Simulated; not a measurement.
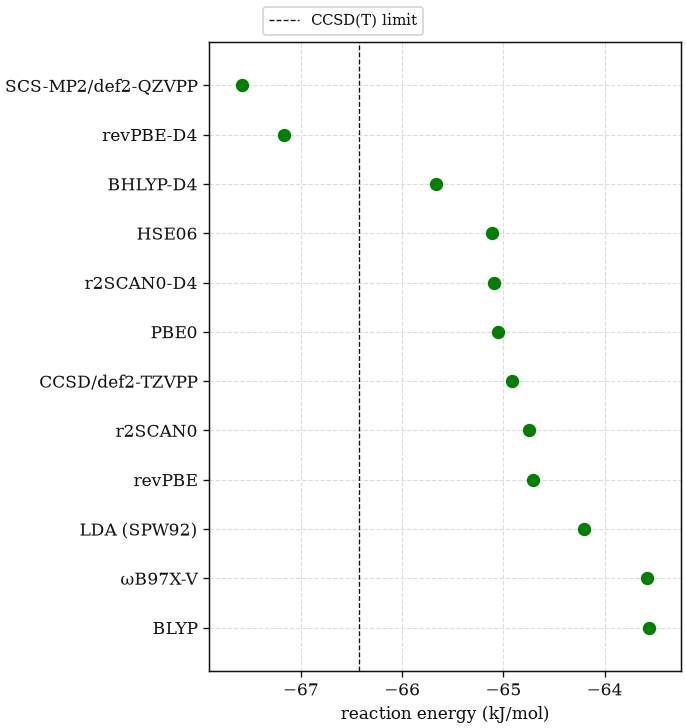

Electronic reaction energy of CH₆BFOSi (BC[SiH](O)F) + GaSiH₅S ([SiH3][GaH][SH]) → GaBSiH₆S (B[S][GaH][SiH3]) + CH₅FOSi (C[SiH](O)F) (SMILES in brackets) at several levels (functionals in def2-TZVPP unless a basis is named), isolated molecules at PBE0-D4 triple-zeta geometries, minima by their frequencies, no zero-point or thermal terms. The line is frozen-core CCSD(T) at the basis limit (MP2 extrapolated from triple and quadruple zeta, plus CCSD(T) less MP2 in a smaller set). No dispersion term is added to HSE06, PBE0, r2SCAN0, revPBE and BLYP. The distance of SCS-MP2/def2-QZVPP and CCSD/def2-TZVPP to the limit includes basis error.

**What do zero-point energy and temperature add?**

Zero-point change 5.7 kJ/mol; at 298.15 K and 1 bar the CCSD(T) limit plus thermal terms gives an enthalpy of reaction of −61.0 and a free energy of −58.2 kJ/mol (harmonic PBE0-D4 modes, ideal gas).

**Give the values.**

```
             level  kJ/mol  less CCSD(T) limit
SCS-MP2/def2-QZVPP   −67.6                −1.2
         revPBE-D4   −67.2                −0.7
          BHLYP-D4   −65.7                 0.8
             HSE06   −65.1                 1.3
        r2SCAN0-D4   −65.1                 1.3
              PBE0   −65.0                 1.4
   CCSD/def2-TZVPP   −64.9                 1.5
           r2SCAN0   −64.7                 1.7
            revPBE   −64.7                 1.7
       LDA (SPW92)   −64.2                 2.2
           ωB97X-V   −63.6                 2.8
              BLYP   −63.6                 2.9
     CCSD(T) limit   −66.4                 0.0
```

Caveats: no scalar relativity up to krypton; outer-core shells are correlated without core-valence functions, which makes the correlated values less sure; one conformer of each flexible molecule.
